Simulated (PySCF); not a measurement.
**CH$_{3}$, doublet, SMILES `[CH3]`: what the electrons do**

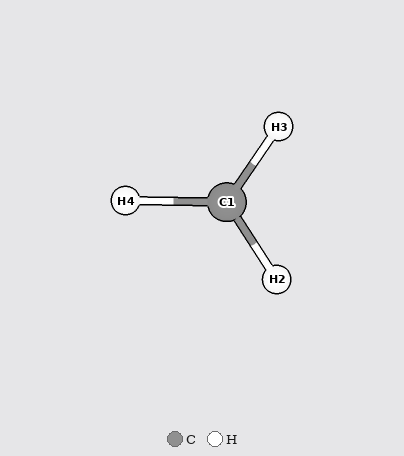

The molecule, with its atoms numbered as below. No frequency check shows the geometry to be a minimum.

Coordinates in Å:

```
C1       0.0000    0.0000    0.0000
H2       1.0434    0.2255    0.0000
H3      -0.7170    0.7909    0.0000
H4      -0.3264   -1.0164    0.0000
```

## 1. Bonding charge

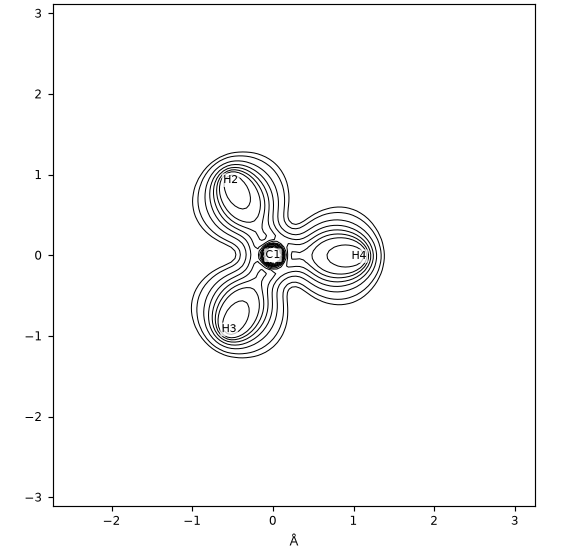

Deformation density (molecule less spherical, spin-averaged free atoms) in the molecular plane; contours at ±0.05 to ±0.8 e/Å³; solid lines: gain, dashed lines: loss.

PySCF calculation, B3LYP/cc-pVTZ, gas phase; geometry: GFN2-xTB. The stability of the open-shell solution wasn't checked. GFN2-xTB doesn't know the spin state, so this open-shell geometry is rough.

**Describe the bonding that the map shows.**

C1–H3, C1–H2 and C1–H4: +0.81 e/Å³ at the bond critical point (bond length 1.07 Å, Mayer order 1.0). In all, 0.8 electrons gather in the regions of gain relative to the promolecule.

**Where do the Hirshfeld charges lie?**

The highest Hirshfeld charge is on H2, H3 and H4 (+0.04 e), the lowest on C1 (−0.12 e).

| atom | charge (e) |
| --- | --- |
| C1 | −0.12 |
| H2 | +0.04 |
| H3 | +0.04 |
| H4 | +0.04 |

## 2. Bond critical points

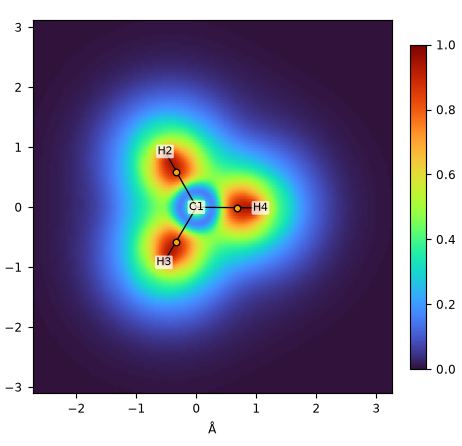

Localised orbital locator (LOL) in the molecular plane, with bond paths and bond critical points (dots).

**Rank the bonds in the plane by LOL at their critical points.**

C1–H3, C1–H2 and C1–H4: about 0.89. Values above 0.5 mark slow, localised electrons, as in shared pairs; low values at a critical point mark a polar or closed-shell contact whose critical point lies between the shells.

**Where along C1–H3 does the critical point lie?**

0.68 Å from C1 and 0.39 Å from H3.

## 3. Local ionisation energy

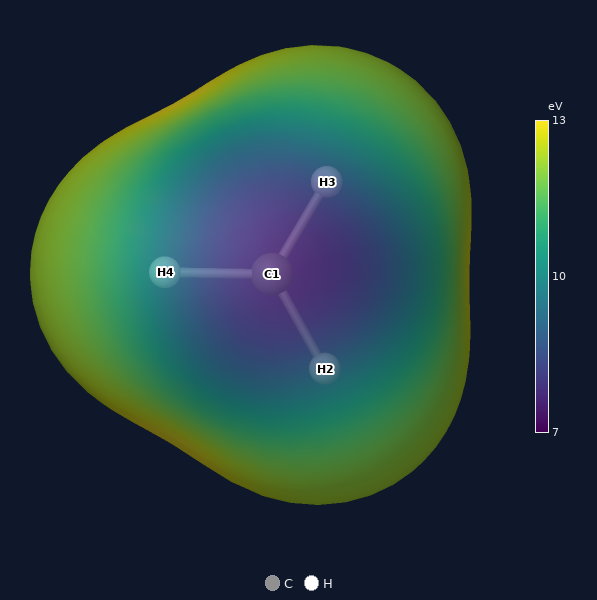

Average local ionisation energy on the surface of electron density 0.001 a.u.

**Where are the most loosely bound electrons on this surface?**

The lowest value is 7.6 eV, over C1, off the plane of its three bonds (2.0 Å), and at like points elsewhere. For comparison, the highest occupied orbital lies at −6.4 eV.

**What volume does the surface enclose, and what is the dipole moment?**

About 40 Å³; the dipole moment is 0.0 D.

## 4. Spin density

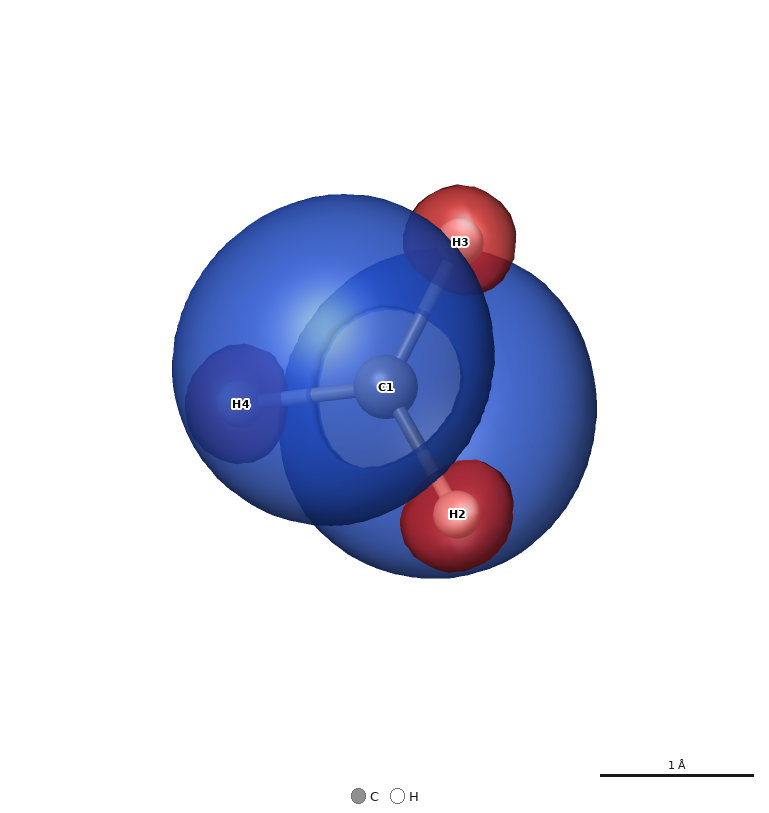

Spin density ρα − ρβ at ±0.02 e/Å³ (blue: excess α, red: excess β).

**How is the spin shared among the atoms?**

Hirshfeld spin populations: C1 +0.81 and H2, H3 and H4 +0.06. ⟨S²⟩ = 0.75, as for a pure state. The picture also shows regions of β spin from spin polarisation; the Hirshfeld sums, whose atoms overlap, net them against the α spin of neighbours.

## 5. In an electric field

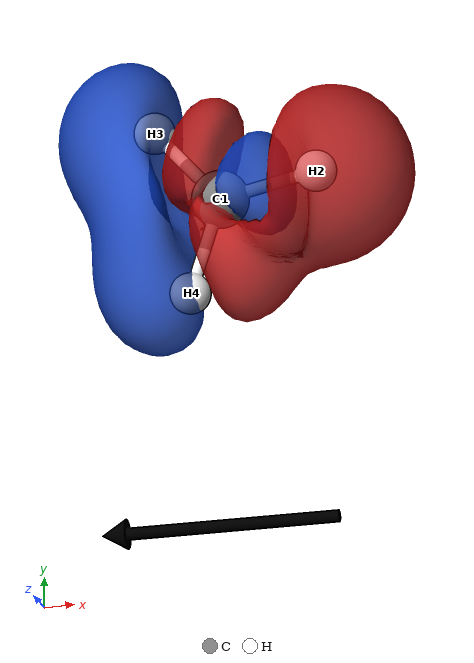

Change of the electron density in a uniform field of 0.41 V/Å along −x (arrow), surfaces at ±0.002 e/Å³ (red: gain, blue: loss).

Level of theory: B3LYP/aug-cc-pVDZ (PySCF), at a geometry from GFN2-xTB. The stability of the open-shell solution wasn't checked. GFN2-xTB doesn't know the spin state, so this open-shell geometry is rough.

**What dipole is induced, and what polarisability does it imply?**

The induced dipole is 0.32 D (along the field); α along this axis, from the fields in both directions, is 16 bohr³ (2.3 Å³).

**Which atoms gain and lose the most charge?**

Electrons gather most on H2 (Hirshfeld charge changes by −0.016 e) and leave H3 most (+0.011 e); 0.036 electrons are displaced in all.

Timing: of two timed runs behind this (inputs of 4 atoms), the shorter needed 4.6 s of wall time and the longer 6.9 s, on one thread of Intel Xeon Platinum 8259CL (Skylake/Cascade Lake). The hosts were shared with other jobs.
